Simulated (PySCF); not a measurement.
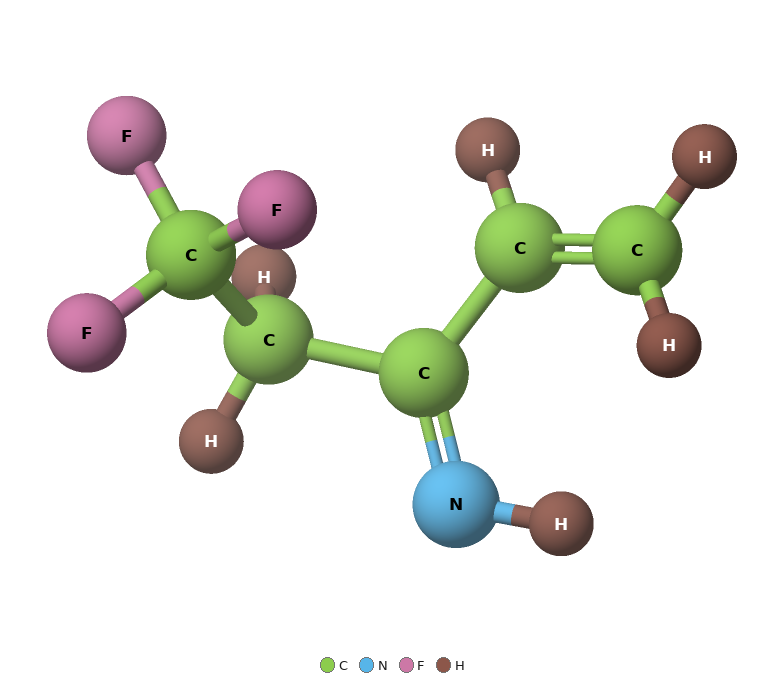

Ball-and-stick drawing of a structure. Double and triple bonds are drawn as two and three sticks.

Geometry: an image of a reaction path computed with GFN2-xTB, not a minimum.

Describe the molecule.

Formula C₅H₆F₃N. Its SMILES string is `[H]/N=C(\C=C)CC(F)(F)F`. It has no ring. Among its groups: alkene, imine, C–F bond. Coordination: 3 C trigonal planar; 1 N bent; 2 C tetrahedral.

The PBE0/pcSseg-1 NMR shielding run behind this (15 atoms in its input) took 32 s of wall time on one thread of Arm Neoverse V1, with a peak memory of 0.81 GiB. The host was shared, so the time is rough.
